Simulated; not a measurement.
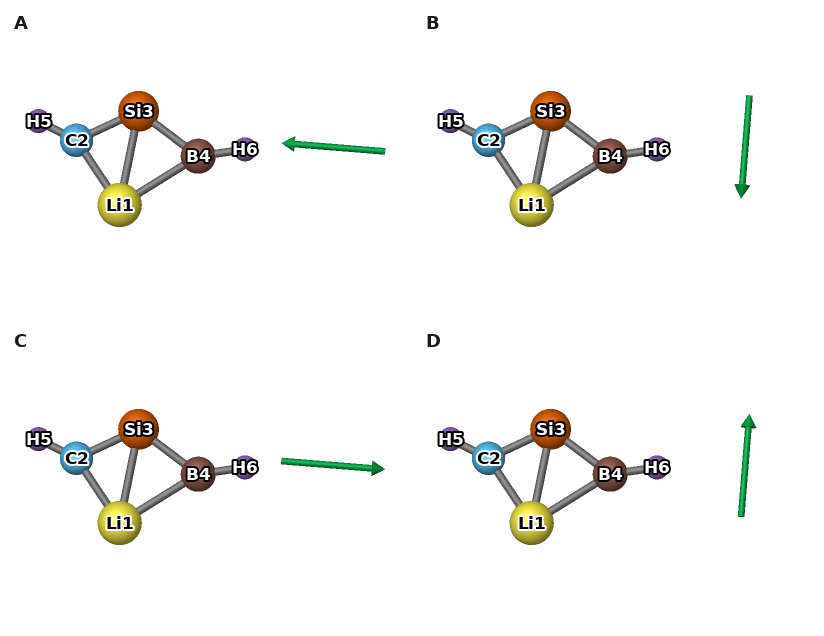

The same molecule four times, each with an arrow. The computed structure is the end point of a PBE0-D4/def2-TZVP optimisation. No frequency run is at hand to confirm it as a minimum. Method: RKS PBE0-D4/def2-TZVP.

### Which arrow points along the dipole moment, from the negative to the positive end?

B. The dipole moment is 2.49 D; it points from the side of Si3 to the side of Li1 (the outermost atoms at the two ends).

The PBE0-D4/def2-TZVP run behind this (6 atoms in its input) took 17 s (wall time) on 2 threads of Arm Neoverse V1. The host was shared, and the program was a development build.
